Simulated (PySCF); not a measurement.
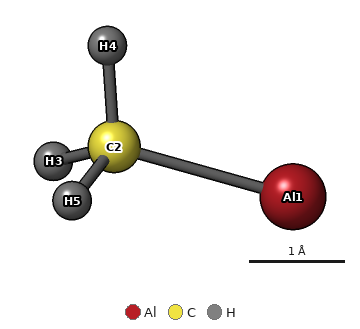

Figure 1. The starting structure (ball-and-stick view, seen at a tilt; atoms are numbered from 1 in the order of the input). Sticks mark near contacts. Bond lengths as drawn: Al–C 1.99 Å and C–H 1.10 Å.

# Run report: CH₃Al, geometry relaxation

System: CH₃Al.
Method: RKS PBE0-D4/def2-TZVP, density fitting (PySCF 2.14.0).

**Input file**
```python
import json, numpy as np
from pyscf import gto, scf, dft, mp, cc
EV, BOHR = 27.211386245988, 0.529177210903
mol = gto.M(atom="""
Al -1.222146 -0.936770 0.707738
C 0.422865 0.129379 1.046932
H 1.261825 -0.510835 1.351030
H 0.266779 0.858029 1.853730
H 0.749435 0.691662 0.163022
""", basis="def2-tzvp", charge=0, spin=0, max_memory=7225, verbose=0)
def mean_field(mol, dm=None):
    mf = dft.RKS(mol, xc="pbe0").density_fit()
    mf.conv_tol = 1e-9; mf.grids.level = 4
    mf.kernel(dm0=dm)
    if not mf.converged: mf = mf.newton().run(mf.mo_coeff, mf.mo_occ)
    assert mf.converged
    return mf
def d4(mol):
    from pyscf.dispersion.dftd4 import DFTD4Dispersion
    real = gto.M(atom=[(mol.atom_pure_symbol(i), mol.atom_coord(i)) for i in range(5)], unit='B', charge=mol.charge, spin=None, basis='def2-svp', verbose=0)
    r = DFTD4Dispersion(real, xc="pbe0", atm=True).get_dispersion(grad=True); return r["energy"], r["gradient"]
def energy_and_gradient(mol, dm=None):
    mf = mean_field(mol, dm); e, g = d4(mol)
    return mf, (mf.e_tot + e) * EV, (mf.nuc_grad_method().kernel()[:5] + g) * EV / BOHR
out = {}
# rational-function steps on a BFGS-updated Hessian; the first Hessian (eV/A^2) comes from GFN2-xTB
H = np.load("h0.npy"); x = mol.atom_coords(unit="A").ravel(); dm = old = None; trust = 0.2; steps = []
for it in range(90):
    mol.set_geom_(x.reshape(-1, 3), unit="A"); mf, e, g = energy_and_gradient(mol, dm); g = g.ravel(); dm = mf.make_rdm1()
    print(f"relax step {it + 1}: E = {e:.6f} eV, largest force component {abs(g).max():.4f} eV/A", flush=True); steps.append([e, x.reshape(-1, 3).tolist(), (-g).reshape(-1, 3).tolist()])
    if abs(g).max() < 0.008: out['converged'] = True; break
    if old is not None:
        s, z = x - old[0], g - old[1]
        if s @ z > 1e-8: H = H + np.outer(z, z) / (s @ z) - np.outer(H @ s, H @ s) / (s @ H @ s)
        trust = max(0.03, trust / 2) if e > old[2] + 1e-4 else min(0.35, trust * 1.3)
    w, V = np.linalg.eigh(H); w = np.maximum(abs(w), 0.08); f = V.T @ g; M = np.diag(np.append(w, 0.0)); M[-1, :-1] = M[:-1, -1] = f
    dx = V @ (-f / (w - np.linalg.eigvalsh(M)[0])); big = np.linalg.norm(dx.reshape(-1, 3), axis=1).max(); dx *= min(1, trust / big)
    old = (x, g, e); x = x + dx
out.update(energy=e, forces=steps[-1][2], positions=steps[-1][1], steps=steps)
out['s2'] = mf.spin_square()[0]; out['nelec'] = mol.nelec
print(f"Total energy {out['energy']:.6f} eV, <S^2> {out['s2']:.4f}")
json.dump(out, open("out.json", "w"), default=float)
```

Run on 4 threads of Oxide Virtual Turin-like, 27 GiB of memory available, shared host.

Launch command:
```bash
OMP_NUM_THREADS=4 python run.py
```

**Output**
```
relax step 1: E = -7677.985285 eV, largest force component 0.0242 eV/A
relax step 2: E = -7677.985314 eV, largest force component 0.0220 eV/A
relax step 3: E = -7677.985413 eV, largest force component 0.0008 eV/A
```

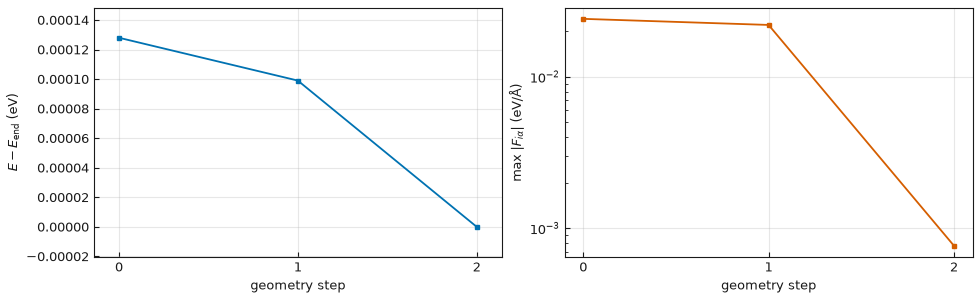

Figure 2. Progress of the relaxation, step by step (the first geometry is step 0 here and step 1 in the log). The largest move after the best rigid fit is that of H5, 0.008 Å. Largest moves by element: H 0.008 Å, Al 0.006 Å, C 0.005 Å. The energy falls by next to nothing (0.0 eV) in 2 geometry steps. The largest force component goes from 0.024 to 0.00077 eV/Å. (Atoms are counted from 1 in the order of the input.)

```
Total energy -7677.985413 eV, <S^2> 0.0000
```

**Trajectory as extended XYZ (Å, eV, eV/Å), 3 frames, from step=1 to step=3**
```
5
Properties=species:S:1:pos:R:3:forces:R:3 step=1 energy=-7677.98528
Al   -1.2221   -0.9368    0.7077    0.0132   0.0099  -0.0056
C     0.4229    0.1294    1.0469   -0.0127  -0.0177   0.0242
H     1.2618   -0.5108    1.3510   -0.0009   0.0047  -0.0035
H     0.2668    0.8580    1.8537    0.0047   0.0024  -0.0031
H     0.7494    0.6917    0.1630   -0.0043   0.0009  -0.0121
5
Properties=species:S:1:pos:R:3:forces:R:3 step=2 energy=-7677.98531
Al   -1.2206   -0.9337    0.6968    0.0029   0.0005   0.0083
C     0.4222    0.1277    1.0552    0.0005   0.0059  -0.0220
H     1.2667   -0.5077    1.3524   -0.0014  -0.0037  -0.0005
H     0.2744    0.8637    1.8562   -0.0061  -0.0008   0.0011
H     0.7368    0.6835    0.1613    0.0042  -0.0017   0.0131
5
Properties=species:S:1:pos:R:3:forces:R:3 step=3 energy=-7677.98541
Al   -1.2207   -0.9345    0.7019    0.0008   0.0006   0.0002
C     0.4225    0.1289    1.0513   -0.0006  -0.0004   0.0000
H     1.2643   -0.5089    1.3515    0.0001  -0.0002   0.0001
H     0.2707    0.8614    1.8549   -0.0002   0.0000   0.0003
H     0.7430    0.6878    0.1622    0.0000   0.0002  -0.0005
```

**Summary**

| quantity | value |
| --- | --- |
| outcome | converged |
| total energy | −7677.9854 eV |
| largest force (length of the vector) at the end | 0.001 eV/Å |
| wall time | 7 s (CPU time 22 s) |
| peak memory | 0.83 GiB |
